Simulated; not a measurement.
# 1 ML Ni on Cu(111), fcc site, 2 substrate layers: parallel and opposed starts

Wanted: the moments of 1 ML Ni on Cu(111), fcc site, 2 substrate layers and the energy of each order that was tried.

Calculated with an electronic-structure code; PBE; plane-wave spin-polarised DFT, collinear, PAW, self-consistent single point; PAW set soft_1.

In doubt: couplings from runs with rigid moments are approximate, which bears on exchange couplings and what follows from them.

**1. Set-up**

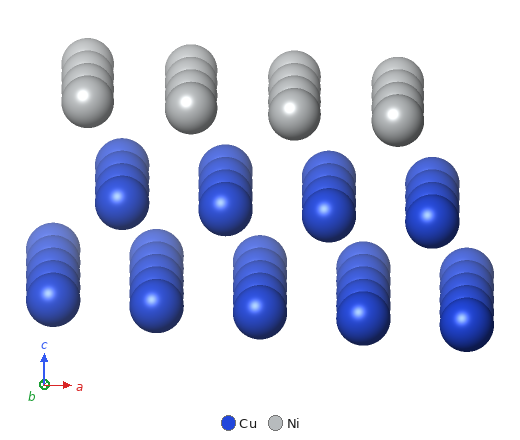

The starting structure, seen nearly edge on (copper blue, nickel light grey). 4×4×1 cells are drawn. Some periodic images of atoms are drawn too.

The cell holds 3 atoms: 2 Cu and 1 Ni. Cell: a = 2.556 Å, b = 2.556 Å, c = 18.127 Å, α = 90.0°, β = 90.0°, γ = 120.0°. pseudomorphic film on the measured substrate lattice, hard-sphere layer spacings, unrelaxed, 14 A of vacuum. Vacuum lies along c.

**2. Start 1: ferro +**

The first start has every moment pointing the same way.

input.yaml reads:

```yaml
crystal:
  lattice:
    - [2.556191, 0.0, 0.0]
    - [-1.278096, 2.213726, 0.0]
    - [0.0, 0.0, 18.127407]
  atoms:
    - { symbol: Cu, position: [0.0, 0.0, 0.386156] }
    - { symbol: Cu, position: [0.666667, 0.333333, 0.501292] }
    - { symbol: Ni, position: [0.333333, 0.666667, 0.613844], spin: 1.0 }
magnetization:
  spin_polarized: true
kpoints:
  mp_grid: { grid: [20, 20, 1] }
hamiltonian:
  xc: pbe
  pseudopotentials: { kind: paw, paw: { folder: soft_1 } }
scf:
  occupations: { method: fermi_dirac, width: 0.05 }
  lower_state_search: "off"
checkpoint:
  write: ground.run
  compress: false
  write_wavefunctions: false
  write_every: 100000
output:
  write_density: true
  write_potential: true
  elf: true
  volumetric_format: npy
```

Command:

```console
$ dft run input.yaml --threads 4 --pin off --max-ram 8192MiB --backend cpu --events-out ev --progress --plain --runs-dir out
```

Numbers of over 12 decimals in the logs are rounded to 6 here.

The program printed:

```text
Warning: the atoms were moved onto the symmetric positions of the space group found under crystal.symmetry.tolerance 1.0e-5 (fractional; no operation is sought that the atoms, as they stand in a round, miss by more than twice it, and no atom is moved by as much as it), and the run uses the moved positions. Before a round's move an operation carried an atom to 2.56e-6 Å from where it should land, the largest such dist [...]
Engine: dft, aarch64-unknown-linux-gnu
Pseudopotentials: kind: paw
Pseudopotential: Cu, paw, valence charge 19, recommended cutoff 420 eV (normal), soft_1/Cu.paw
Pseudopotential: Ni, paw, valence charge 18, recommended cutoff 420 eV (normal), soft_1/Ni.paw
Functional definition: PBE
  parameter kappa = 0.804
  parameter beta = 0.066725
  exchange = pbe_x(kappa = kappa, mu = beta*pi^2/3)
  correlation = pbe_c(beta = beta)
Crystal: 3 atoms, lattice volume = 102.578 Å³
Basis set: ecut = 420 eV, 2047 PW (Γ)
Bands: 35, of which v1, the nominal top of the filled ones, is band 28 counted from 1 (27 counted from 0)
Symmetry: 6 space group operations
Space group: P3m1 (ITA 156), of the structure as read, at distance tolerance 4.7e-5 Å
Magnetic group: BNS 156.49 (UNI 1279), of the structure as read, at distance tolerance 4.7e-5 Å
k-points: 44 of 400 (time reversal used)
Non-local potential: Cu, projectors of the file, l = 0: 3, l = 1: 2, l = 2: 3, l = 3: 1
Non-local potential: Ni, projectors of the file, l = 0: 3, l = 1: 2, l = 2: 3, l = 3: 1
PAW form: soft (Blöchl's): semilocal exchange-correlation on the pseudo side does not see the compensation charge
PAW one-centre angular grid: Cu, 590 points (default); XC on 64 Gauss nodes
PAW one-centre angular grid: Ni, 590 points (default); XC on 64 Gauss nodes
Initial density: superposition of atomic densities (neutral atoms: chi_scale 0, normalization atom)
Starting moments: Σ|m| = 1 μB on 1 of 3 sites
Initial wavefunctions: pseudopotential atomic-orbital guess
Functional: x = pbe(κ = 0.804, μ = 0.219515), c = pbe(β = 0.066725)
SCF iter   1: F=—  HF=-19095.511214 eV  |F-HF|=—  |Δ(HF+E_count)|=         —  Δρ=1.68e-1 (↑1.25e-1 ↓1.68e-1)  dr2=1.38e2  dr2_m=1.69e0  M=0.051 μB ∫|m|=0.102 μB  β_m=0.30  ethr=3.10e-3  ⟨swp⟩=8.5  Hψ=14628  notcnv=0  defer=14
preconditioner: auto → LDOS  [metal: Δε(μ)=0.004 eV  Ē_g=8.235 eV  σ=0.050 eV  W_gap=0.02  n_scr=14 (ndim 8)  ℏωp=20.7 eV  f_vac=0.590  D(μ)=5.85/eV (n_scr^D=72)]
spin=Collinear: LDOS preconditioning applied to the charge; magnetization (m = ρ↑ − ρ↓) channel mixes plain (no charge-response kernel on spin).
SCF iter   2: F=—  HF=-19090.164465 eV  |F-HF|=—  |Δ(HF+E_count)|=    5.35e0  Δρ=4.90e-2 (↑4.90e-2 ↓4.16e-2)  dr2=7.98e0  dr2_m=3.14e-2  M=0.486 μB ∫|m|=0.588 μB  β_m=0.30  ethr=3.10e-3  ⟨swp⟩=3.2  Hψ=7639  notcnv=0  defer=119
SCF iter   3: F=—  HF=-19089.036120 eV  |F-HF|=—  |Δ(HF+E_count)|=    1.13e0  Δρ=3.33e-2 (↑1.39e-2 ↓3.33e-2)  dr2=4.30e0  dr2_m=2.03e-1  M=0.230 μB ∫|m|=0.399 μB  β_m=0.30  ethr=3.10e-3  ⟨swp⟩=2.4  Hψ=6603  notcnv=0  defer=134
SCF iter   4: F=—  HF=-19088.939394 eV  |F-HF|=—  |Δ(HF+E_count)|=   9.67e-2  Δρ=1.46e-2 (↑1.17e-2 ↓1.46e-2)  dr2=5.75e-1  dr2_m=2.99e-3  M=0.511 μB ∫|m|=0.590 μB  β_m=1.00  ethr=3.10e-3  ⟨swp⟩=2.1  Hψ=3764  notcnv=0  defer=133
SCF iter   5: F=—  HF=-19088.898412 eV  |F-HF|=—  |Δ(HF+E_count)|=   4.10e-2  Δρ=8.60e-3 (↑6.94e-3 ↓8.60e-3)  dr2=3.47e-1  dr2_m=9.01e-4  M=0.512 μB ∫|m|=0.616 μB  β_m=1.00  ethr=1.03e-3  ⟨swp⟩=2.0  Hψ=3844  notcnv=0  defer=130
SCF iter   6: F=—  HF=-19088.904871 eV  |F-HF|=—  |Δ(HF+E_count)|=   6.46e-3  Δρ=8.50e-3 (↑2.09e-3 ↓8.50e-3)  dr2=7.95e-2  dr2_m=1.50e-2  M=0.423 μB ∫|m|=0.543 μB  β_m=0.30  ethr=6.20e-4  ⟨swp⟩=3.0  Hψ=4331  notcnv=0  defer=129
SCF iter   7: F=—  HF=-19088.907958 eV  |F-HF|=—  |Δ(HF+E_count)|=   3.09e-3  Δρ=2.67e-3 (↑2.67e-3 ↓9.97e-4)  dr2=1.18e-2  dr2_m=1.13e-3  M=0.461 μB ∫|m|=0.575 μB  β_m=1.00  ethr=1.42e-4  ⟨swp⟩=2.9  Hψ=5024  notcnv=0  defer=126
SCF iter   8: F=—  HF=-19088.908216 eV  |F-HF|=—  |Δ(HF+E_count)|=   2.58e-4  Δρ=9.90e-4 (↑9.90e-4 ↓5.22e-4)  dr2=1.20e-3  dr2_m=3.31e-4  M=0.447 μB ∫|m|=0.565 μB  β_m=0.30  ethr=2.11e-5  ⟨swp⟩=2.2  Hψ=4774  notcnv=0  defer=129
SCF iter   9: F=—  HF=-19088.908614 eV  |F-HF|=—  |Δ(HF+E_count)|=   3.99e-4  Δρ=1.28e-3 (↑5.07e-4 ↓1.28e-3)  dr2=8.33e-4  dr2_m=7.10e-4  M=0.439 μB ∫|m|=0.556 μB  β_m=0.30  ethr=2.14e-6  ⟨swp⟩=2.1  Hψ=4573  notcnv=0  defer=129
Mixer restart at iter 9: flushing history
spin-set hold released at iteration 9 (site moments contracting): the magnetisation degrees of freedom join the quasi-Newton model from the next iteration; the mixer history was flushed
[...]
SCF iter  13: F=—  HF=-19088.908988 eV  |F-HF|=—  |Δ(HF+E_count)|=   6.57e-5  Δρ=3.88e-4 (↑3.60e-4 ↓3.88e-4)  dr2=3.32e-4  dr2_m=6.58e-6  M=0.414 μB ∫|m|=0.523 μB  β_m=0.51  ethr=6.73e-7  ⟨swp⟩=2.0  Hψ=4451  notcnv=0  defer=127
SCF iter  14: F=—  HF=-19088.908972 eV  |F-HF|=—  |Δ(HF+E_count)|=   1.57e-5  Δρ=1.07e-4 (↑8.63e-5 ↓1.07e-4)  dr2=4.22e-6  dr2_m=6.93e-6  M=0.414 μB ∫|m|=0.524 μB  β_m=0.68  ethr=5.92e-7  ⟨swp⟩=2.1  Hψ=4428  notcnv=0  defer=127
SCF iter  15: F=—  HF=-19088.908970 eV  |F-HF|=—  |Δ(HF+E_count)|=   1.47e-6  Δρ=1.08e-4 (↑1.08e-4 ↓9.40e-5)  dr2=2.74e-5  dr2_m=1.16e-6  M=0.414 μB ∫|m|=0.522 μB  β_m=0.68  ethr=7.54e-9  ⟨swp⟩=3.0  Hψ=6916  notcnv=0  defer=127
SCF iter  16: F=—  HF=-19088.908969 eV  |F-HF|=—  |Δ(HF+E_count)|=   1.69e-6  Δρ=5.99e-5 (↑5.62e-5 ↓5.99e-5)  dr2=9.07e-6  dr2_m=3.13e-7  M=0.413 μB ∫|m|=0.521 μB  β_m=0.61  ethr=7.54e-9  ⟨swp⟩=2.0  Hψ=5444  notcnv=0  defer=127
SCF iter  17: F=—  HF=-19088.908968 eV  |F-HF|=—  |Δ(HF+E_count)|=   8.82e-7  Δρ=1.09e-5 (↑1.09e-5 ↓9.94e-6)  dr2=2.99e-7  dr2_m=2.81e-8  M=0.412 μB ∫|m|=0.520 μB  β_m=0.58  ethr=7.54e-9  ⟨swp⟩=2.1  Hψ=4249  notcnv=0  defer=127
iter 18 did not close the SCF: its close was put off for a magnetic moment that had not settled (scf_convergence_deferred on its scf_iter line)
SCF iter  18: F=-19088.908969 eV  HF=-19088.908968 eV  |F-HF|=2.97e-7  |Δ(HF+E_count)|=   5.51e-7  Δρ=6.41e-6 (↑3.33e-6 ↓6.41e-6)  dr2=1.41e-8  dr2_m=1.60e-8  M=0.412 μB ∫|m|=0.519 μB  β_m=0.79  ethr=1.79e-10  ⟨swp⟩=10.2  Hψ=11786  notcnv=0
iter 19 did not close the SCF: its close was put off for a magnetic moment that had not settled (scf_convergence_deferred on its scf_iter line)
SCF iter  19: F=-19088.908969 eV  HF=-19088.908969 eV  |F-HF|=8.80e-9  |Δ(HF+E_count)|=   3.02e-7  Δρ=3.38e-6 (↑1.64e-6 ↓3.38e-6)  dr2=9.39e-9  dr2_m=4.50e-9  M=0.412 μB ∫|m|=0.519 μB  β_m=0.90  ethr=2.52e-11  ⟨swp⟩=2.8  Hψ=9253  notcnv=0
SCF iter  20: F=-19088.908969 eV  HF=-19088.908969 eV  |F-HF|=3.88e-9  |Δ(HF+E_count)|=   2.24e-8  Δρ=1.59e-6 (↑9.16e-7 ↓1.59e-6)  dr2=5.46e-9  dr2_m=3.64e-10  M=0.412 μB ∫|m|=0.519 μB  ethr=1.68e-11  ⟨swp⟩=2.6  Hψ=9213  notcnv=0
SCF 1 converged in 20 iterations: F = -19088.908969 eV  dr2 = 5.46e-9
  greatest PAW one-centre occupation: 1.001 electrons in one spin orbital (limit 2), on the Ni atom at site 2 (counted from 0), in its partial waves of l = 1
WARN: The output density's exchange-correlation potential varies sharply where the density is thin. Do not read a vacuum level from v_tot or v_xc, or from such a field of the output density. On a cell that repeats whose density bears no net charge and no dipole along the vacuum's axis use v_es (v_loc + v_h of the components); under efield.dipole_correction with no amplitude use v_es + v_field, which holds any externa [...]
SCF converged after 20 iterations
Magnetization: 0.4116 μB (28.2058 up, 27.7942 down)
Absolute magnetization: 0.5245 μB (∫|ρ↑−ρ↓|, with the PAW one-centre terms)
Spin contamination: 0.0212 ħ² per cell (⟨S²⟩ above its minimum at these occupations)
Per-site moments (μB) at R_I (Å): [(0.00323192, 1.054427), (-0.00360702, 1.038711), (0.449977, 1.038711)]
Free energy (F): -19088.908969 eV
Harris-Foulkes:  -19088.908969 eV  (|F-HF|=3.88e-9)
Internal energy: -19088.885735 eV  (E = F + TS)
E sigma→0 (E₀):  -19088.897352 eV
Entropy (-TS):   -0.023234 eV (-7.745 meV/atom)
Fermi energy:    2.393443 eV
--- Per-component energies (eV) ---
  E_band       = -1809.701093
  E_kinetic    = 860.103939
  E_local      = -80838.307500  (includes V_loc(G=0)·N_el)
  E_nonlocal   = 1667.773330
  E_hartree    = 39455.829202
  E_xc         = -247.706368
  E_vxc        = -319.450645  (∫ρ·V_xc dr)
  E_paw        = -5291.927187  (= ΣΔE_a)
  E_vpaw       = -2091.487750  (= ΣTr[D̂ρ^β])
  E_aug_tail   = 0.002788  (compensation charges beyond the density's cutoff)
  E_ewald      = 25305.346060
  E_smearing   = -0.023234  (= −TS)
  E_closure    = -0.000000  (closes the sum)
  Σ components = -19088.908969   (vs F -19088.908969, Δ=0.00e0)
--- Band table (eV; the first three rows and the last of 88) ---
  k-point 0 ↑: bands = [... 24 lower, 0.7358, 0.9460, 0.9460, 1.3402, 2.0029, 2.0029, 2.7038, 6.7952, ... 3 higher]
  k-point 1 ↑: bands = [... 24 lower, 0.7411, 0.9033, 0.9635, 1.4502, 1.8969, 1.9984, 2.9545, 6.8659, ... 3 higher]
  k-point 2 ↑: bands = [... 24 lower, 0.7546, 0.8726, 1.0220, 1.4507, 1.9766, 1.9855, 3.4754, 7.0777, ... 3 higher]
  k-point 43 ↓: bands = [... 24 lower, 1.4748, 1.5798, 2.2401, 5.9898, 6.2977, 7.4120, 7.8201, 8.7243, ... 3 higher]
```

The job ended after 16 s (4 threads of Arm Neoverse V2, shared host; peak memory 0.6 GiB; 63 s of CPU time).

Reading the cycles: dr2 is the Hartree energy of the density residual (eV), the measure of convergence; HF is the Harris–Foulkes estimate of the energy, which meets the free energy F at convergence.

Site moment by atom:

| atom | site moment (μB) |
| --- | --- |
| Cu1 | 0.003 |
| Cu2 | -0.004 |
| Ni3 | 0.450 |

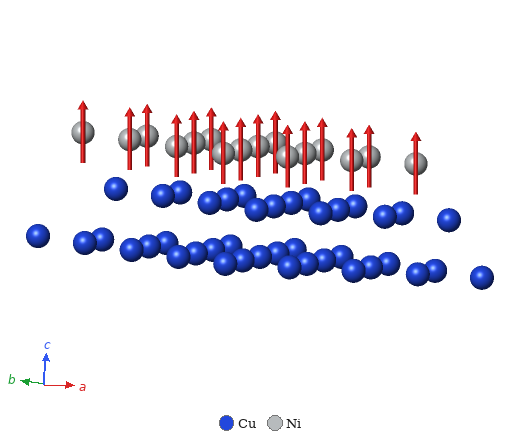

Site moment as arrows, the longest 0.450 μB. Up and down stand for the sign. Arrows give size and sign along the axis of quantisation, drawn up and down the page. 4×4×1 cells are drawn. Some periodic images of atoms are drawn too.

The run ends ferromagnetic, with moments up to 0.450 μB.

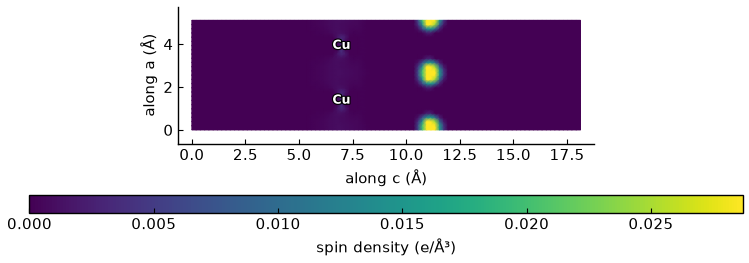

Spin density in the ca plane at fractional y = 0.000, with atoms of Cu within 0.2 Å of it. The map starts off the cell's origin, so that atoms lie inside it.

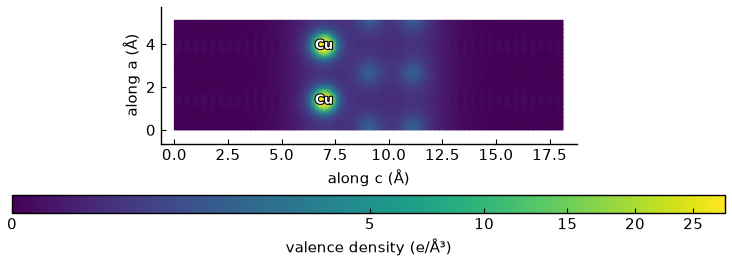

Valence density in the ca plane at fractional y = 0.000, with atoms of Cu within 0.2 Å of it. It is the smooth field of the valence electrons, not physical close to the nuclei. The map starts off the cell's origin, so that atoms lie inside it. The colour scale is stretched toward low values.

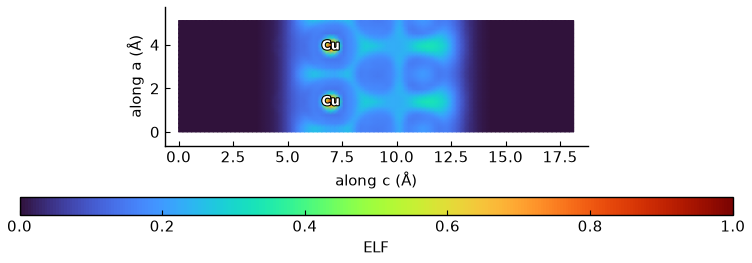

ELF in the ca plane at fractional y = 0.000, with atoms of Cu within 0.2 Å of it. It is the smooth field of the valence electrons, not physical close to the nuclei. The map starts off the cell's origin, so that atoms lie inside it.

**3. Run 2 (antiferro q=(0,1/2,0) +−)**

Wavevectors q are in fractions of the reciprocal vectors of the first cell as typed.

Now an order with opposed moments, at the same cutoff and smearing.

This order needs a doubled cell of 6 atoms.

input.yaml, the sections that differ from step 2:

```yaml
crystal:
  lattice:
    - [2.556191, 0.0, 0.0]
    - [-2.556192, 4.427452, 0.0]
    - [0.0, 0.0, 18.127407]
  atoms:
    - { symbol: Cu, position: [0.0, 0.0, 0.386156] }
    - { symbol: Cu, position: [0.0, 0.5, 0.386156] }
    - { symbol: Cu, position: [0.666667, 0.1666665, 0.501292] }
    - { symbol: Cu, position: [0.666667, 0.6666665, 0.501292] }
    - { symbol: Ni, position: [0.333333, 0.3333335, 0.613844], spin: 1.0 }
    - { symbol: Ni, position: [0.333333, 0.8333335, 0.613844], spin: -1.0 }
kpoints:
  mp_grid: { grid: [20, 10, 1] }
# magnetization, hamiltonian, scf, checkpoint: as in step 2
# output: removed
```

The program printed:

```text
[...]
Crystal: 6 atoms, lattice volume = 205.155 Å³
Basis set: ecut = 420 eV, 4055 PW (Γ)
Bands: 69, of which v1, the nominal top of the filled ones, is band 56 counted from 1 (55 counted from 0)
Symmetry: 2 space group operations
[...]
k-points: 61 of 200 (time reversal used)
[...]
Starting moments: Σ|m| = 2 μB on 2 of 6 sites
Starting magnetic order: antiferromagnet; a translation exchanges its spin sublattices: spin-degenerate at every k-point
[...]
SCF iter   1: F=—  HF=-38191.031778 eV  |F-HF|=—  |Δ(HF+E_count)|=         —  Δρ=1.48e-1 (↑1.48e-1 ↓1.48e-1)  dr2=2.73e2  dr2_m=3.29e0  M=0.000 μB ∫|m|=0.196 μB  β_m=0.30  ethr=3.10e-3  ⟨swp⟩=8.4  Hψ=18814  notcnv=0  defer=70
[...]
SCF iter  24: F=-38177.806091 eV  HF=-38177.806091 eV  |F-HF|=2.11e-10  |Δ(HF+E_count)|=  9.97e-10  Δρ=2.60e-7 (↑2.60e-7 ↓2.60e-7)  dr2=3.31e-10  dr2_m=1.65e-11  M=0.000 μB ∫|m|=0.000 μB  ethr=1.00e-12  ⟨swp⟩=1.5  Hψ=10879  notcnv=0
WARN: the starting moments were not kept: the SCF closed with an absolute magnetisation of 8.7e-6 μB, where they sum to 2 μB in size (2 sites). That is at most 0.1 of that sum. Measured as dr2_m measures the in/out step, that magnetisation stands 5.6e-11 eV from none, at or under the dr2_threshold of 1.0e-7 eV: it is no larger than a step whose dr2_m would equal this threshold. The system may hold no moment; this SCF [...]
SCF 1 converged in 24 iterations: F = -38177.806091 eV  dr2 = 3.31e-10
[...]
SCF converged after 24 iterations
Magnetization: 0.0000 μB (56.0000 up, 56.0000 down)
Absolute magnetization: 0.0000 μB (∫|ρ↑−ρ↓|, with the PAW one-centre terms)
[...]
Per-site moments (μB) at R_I (Å): [(1.3093877025685627e-8, 1.054427), (-1.3093877025685675e-8, 1.054427), (1.0100345715583238e-7, 1.038711), (-1.010034571558324e-7, 1.038711), (2.493624691921594e-6, 1.038711), (-2.493624691921594e-6, 1.038711)]
Free energy (F): -38177.806091 eV
[...]
Internal energy: -38177.757333 eV  (E = F + TS)
E sigma→0 (E₀):  -38177.781712 eV
Entropy (-TS):   -0.048757 eV (-8.126 meV/atom)
Fermi energy:    2.364753 eV
[...]
```

The job ended after 42 s (4 threads; peak memory 1.2 GiB; 2.7 min of CPU time).

The site moment vanishes on all atoms.

The run ends non-magnetic by the rule used here (no moment over 0.15 μB; the largest is 0.000), 1.97 meV an atom above the first run in free energy.

**4. Energies of the orders**

Lowest of the starts tried; no proof of the ground state; «order kept» is no where a typed moment turned over or fell under 0.15 μB. Ranking, by row:

| typed order | final state | order kept | energy over the lowest (meV an atom) | energy (meV a magnetic atom) | largest moment (μB) | net moment (μB a cell) | atoms |
| --- | --- | --- | --- | --- | --- | --- | --- |
| ferro + | ferromagnetic | yes | 0 | 0 | 0.45 | 0.412 | 3 |
| antiferro q=(0,1/2,0) +- | non-magnetic | no | 1.974 | 5.923 | 0 | 0 | 6 |

**5. Summary of results**

| Property | Result |
| --- | --- |
| lowest state found | ferromagnetic (typed ferro +) |
| largest site moment in that state | 0.450 μB |
| net moment a cell in that state | 0.41 μB |
| next state | non-magnetic, 5.92 meV a magnetic atom higher |

What this shows: Of the runs that finished, the ferromagnetic state from the start «ferro +» lies lowest, with moments up to 0.450 μB, 5.9 meV a magnetic atom below the next, a non-magnetic state. That difference is the free energy gained by forming the moments at this smearing; at zero width it is larger. 1 of 2 starts lost or turned typed moments, so their energies belong to the state reached, not the one typed. A coupling run on the lowest state with moments reads a negative rotation (-0.15 meV a cell at q = (0.00, 0.03, 0.00) of its cell, a point of a coarse mesh), so another order, collinear or not, may lie lower; for orders in the ranking the self-consistent energies outweigh this reading.

To bear in mind: Only free energies at a smearing of 0.05 eV are compared; with states at the Fermi level the differences shift at zero width. Only 2 distinct end states were reached, which is no proof of the ground state: further patterns and wavevectors are not in the ranking. The program's own search for lower states was off in the run that this rests on.

[Logs and program files are shortened in this print: banners, set-up blocks, solver, clock and traceback lines can be left out without a mark of their own.]

[Logs are printed without paths, hosts, clocks, repeated set-up lines and the standing remarks that a program may print on its own settings, such as how far it seeks lower states.]

[Hosts, paths, dates, database ids (printed as entryN), source tags and the programs' standing remarks are cut or masked in the printed files.]

[Where a cell is said to come from a database of computed structures, the database is the Materials Project.]
